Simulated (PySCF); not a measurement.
**C2H3F2 (SMILES [CH2]C(F)F): UCCSD(T)/ANO-RCC-VDZ (sfX2C)**

Aim: the vertical ionisation energy of C2H3F2 at UCCSD(T)/ANO-RCC-VDZ (sfX2C), from 2 runs. 

Program for the calculation: PySCF 2.14.0.

## 1. The structure to begin with

C2H3F2: 7 atoms, total charge 0, spin state doublet. As SMILES, `[CH2]C(F)F`. Geometry: relaxed at PBE0-D4/def2-TZVP. This is one conformer, not always the lowest.

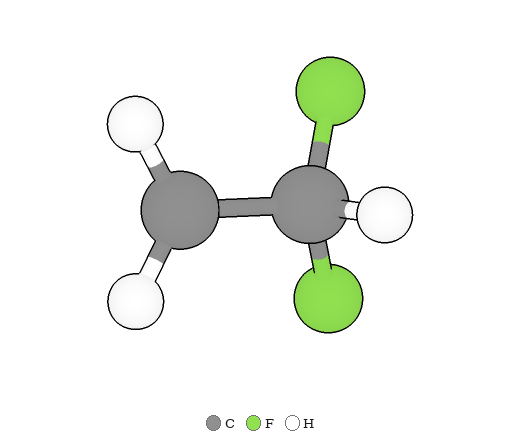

Viewed from a chosen angle; carbon grey, fluorine green, hydrogen white.

## 2. The energy at UCCSD(T)/ANO-RCC-VDZ (sfX2C)

mol.xyz

```xyz
7

C     -0.468000     0.743100    -0.025100
C      0.348800    -0.483100    -0.009500
F      0.499900    -0.944400     1.262800
F     -0.245800    -1.466400    -0.738900
H     -1.057400     0.978000    -0.899700
H     -0.376000     1.451700     0.785400
H      1.359700    -0.346900    -0.420900
```

calc.py

```python
from pyscf import gto, cc

mol = gto.M(
    atom='mol.xyz',
    charge=0,
    basis='ano-rcc-vdz',
    verbose=4,
    max_memory=1860,
    spin=1,
)

mf = mol.UHF()
mf = mf.x2c()
mf.conv_tol = 1e-10
mf.kernel()
if not mf.converged:
    mf = mf.newton().run(mf.mo_coeff, mf.mo_occ)

mycc = cc.CCSD(mf, frozen=4)
mycc.kernel()
e_t = mycc.ccsd_t()
e_tot = mycc.e_tot + e_t
print(f'total energy: {e_tot:.8f} hartree')
```

Run with:

```
$ OMP_NUM_THREADS=1 python calc.py
```

Log:

```text
PySCF version 2.14.0

[INPUT] num. atoms = 7
[INPUT] num. electrons = 33
[INPUT] charge = 0
[INPUT] spin (= nelec alpha-beta = 2S) = 1
[INPUT] symmetry False subgroup None
[INPUT] Mole.unit = angstrom
[INPUT] Symbol           X                Y                Z      unit          X                Y                Z       unit  Magmom
[INPUT]  1 C     -0.468000000000   0.743100000000  -0.025100000000 AA   -0.884391826296   1.404255483164  -0.047432125727 Bohr   0.0
[INPUT]  2 C      0.348800000000  -0.483100000000  -0.009500000000 AA    0.659136472248  -0.912926690777  -0.017952398183 Bohr   0.0
[INPUT]  3 F      0.499900000000  -0.944400000000   1.262800000000 AA    0.944674089670  -1.784657352039   2.386346150101 Bohr   0.0
[INPUT]  4 F     -0.245800000000  -1.466400000000  -0.738900000000 AA   -0.464494681418  -2.771094389062  -1.396318633441 Bohr   0.0
[INPUT]  5 H     -1.057400000000   0.978000000000  -0.899700000000 AA   -1.998196404115   1.848152149825  -1.700186594271 Bohr   0.0
[INPUT]  6 H     -0.376000000000   1.451700000000   0.785400000000 AA   -0.710537022836   2.743315415031   1.484190898233 Bohr   0.0
[INPUT]  7 H      1.359700000000  -0.346900000000  -0.420900000000 AA    2.569460611571  -0.655545992612  -0.795385725829 Bohr   0.0

[... 88 lines left out ...]
converged SCF energy = -276.513046329095  <S^2> = 0.76166835  2S+1 = 2.0116345
[... 1 line left out ...]
******** <class 'pyscf.cc.uccsd.UCCSD'> ********
CC2 = 0
CCSD nocc = (np.int64(13), np.int64(12)), nmo = (38, 38)
frozen orbitals 4
max_cycle = 50
direct = 0
conv_tol = 1e-07
conv_tol_normt = 1e-06
diis_space = 6
diis_start_cycle = 0
diis_start_energy_diff = 1e+09
Init t2, MP2 energy = -0.383591585634682
Init E_corr(UCCSD) = -0.383591585635875
cycle = 1  E_corr(UCCSD) = -0.381360926645335  dE = 0.00223065899  norm(t1,t2) = 0.0977217
cycle = 2  E_corr(UCCSD) = -0.396544956834482  dE = -0.0151840302  norm(t1,t2) = 0.0281804
cycle = 3  E_corr(UCCSD) = -0.397211636624133  dE = -0.00066667979  norm(t1,t2) = 0.0139779
cycle = 4  E_corr(UCCSD) = -0.399821006373056  dE = -0.00260936975  norm(t1,t2) = 0.0063277
cycle = 5  E_corr(UCCSD) = -0.399921610804369  dE = -0.000100604431  norm(t1,t2) = 0.00188675
cycle = 6  E_corr(UCCSD) = -0.399826900517193  dE = 9.47102872e-05  norm(t1,t2) = 0.000814009
cycle = 7  E_corr(UCCSD) = -0.399833800101973  dE = -6.89958478e-06  norm(t1,t2) = 0.000223562
cycle = 8  E_corr(UCCSD) = -0.399840540761911  dE = -6.74065994e-06  norm(t1,t2) = 8.7364e-05
cycle = 9  E_corr(UCCSD) = -0.399841486896928  dE = -9.46135016e-07  norm(t1,t2) = 3.80744e-05
cycle = 10  E_corr(UCCSD) = -0.399841619592157  dE = -1.32695229e-07  norm(t1,t2) = 1.26651e-05
cycle = 11  E_corr(UCCSD) = -0.399841402930575  dE = 2.16661582e-07  norm(t1,t2) = 4.69132e-06
cycle = 12  E_corr(UCCSD) = -0.399841302647694  dE = 1.00282881e-07  norm(t1,t2) = 2.08302e-06
cycle = 13  E_corr(UCCSD) = -0.399841244674411  dE = 5.79732826e-08  norm(t1,t2) = 8.97337e-07
UCCSD converged
E(UCCSD) = -276.9128875737694  E_corr = -0.3998412446744114
UCCSD(T) correction = -0.0100350529411561
total energy: -276.92292263 hartree
```

Run time: 3.9 s. Hardware: 1 thread of AMD EPYC 9R45 (Zen 5), shared host; peak memory 0.21 GiB.

## 3. The singlet cation, same level

run.py

```python
from pyscf import gto, scf, cc

mol = gto.M(
    atom='''
C   -0.468000   0.743100  -0.025100
C    0.348800  -0.483100  -0.009500
F    0.499900  -0.944400   1.262800
F   -0.245800  -1.466400  -0.738900
H   -1.057400   0.978000  -0.899700
H   -0.376000   1.451700   0.785400
H    1.359700  -0.346900  -0.420900
''',
    verbose=3,
    charge=1,
    basis='ano-rcc-vdz',
    max_memory=1860,
)

mf = scf.RHF(mol)
mf = mf.x2c()
mf.conv_tol = 1e-10
mf.kernel()
if not mf.converged:
    mf = mf.newton().run(mf.mo_coeff, mf.mo_occ)

mycc = cc.CCSD(mf, frozen=4)
mycc.kernel()
e_t = mycc.ccsd_t()
e_tot = mycc.e_tot + e_t
print('E(%s) = %.9f' % ('CCSD(T)', e_tot))
```

Run with:

```
$ OMP_NUM_THREADS=1 python run.py
```

Log:

```text
converged SCF energy = -276.141424300899
E(CCSD) = -276.5352178496343  E_corr = -0.3937935487355083
CCSD(T) correction = -0.0105109994504474
E(CCSD(T)) = -276.545728849
```

Wall time 2.1 s (1 thread of AMD EPYC 9R45 (Zen 5), shared host); peak memory 0.15 GiB.

## 4. Outcome

At UCCSD(T)/ANO-RCC-VDZ (sfX2C), 4 core orbitals frozen:

| quantity | value |
| --- | --- |
| doublet C2H3F2: total energy | -276.92292 Eh |
| doublet C2H3F2: dipole moment (Hartree–Fock density) | 3.30 D |
| doublet C2H3F2: HOMO energy (Hartree–Fock orbitals) (highest over α and β) | -11.69 eV |
| doublet C2H3F2: LUMO energy (Hartree–Fock orbitals) (lowest over α and β) | 2.17 eV |
| doublet C2H3F2: correlation energy (4 core orbitals frozen) | -409.9 mEh |
| doublet C2H3F2: (T) correction | -10.04 mEh |
| doublet C2H3F2: ⟨S²⟩ of the reference determinant | 0.762 |
| doublet C2H3F2: T1 diagnostic | 0.012 |
| singlet cation: total energy | -276.54573 Eh |
| singlet cation: HOMO energy (Hartree–Fock orbitals) | -22.19 eV |
| singlet cation: LUMO energy (Hartree–Fock orbitals) | -8.64 eV |
| singlet cation: HOMO–LUMO gap (Hartree–Fock orbitals) | 13.55 eV |
| singlet cation: correlation energy (4 core orbitals frozen) | -404.3 mEh |
| singlet cation: (T) correction | -10.51 mEh |
| singlet cation: T1 diagnostic | 0.016 |
| vertical ionisation energy (to the singlet cation) | 10.264 eV |

**Reading.** The vertical ionisation energy comes to 10.26 eV (237 kcal/mol). Only the singlet of the ionised species was computed; a triplet could lie lower. Mulliken charges (doublet C2H3F2) of the mean-field density run from -0.36 on F3 to +0.54 on C2; they depend strongly on the basis. The triples (doublet C2H3F2) make up 2.4 % of the correlation energy. Mulliken charges (singlet cation) of the mean-field density run from -0.27 on F4 to +0.46 on C2; they depend strongly on the basis. The triples (singlet cation) make up 2.6 % of the correlation energy.
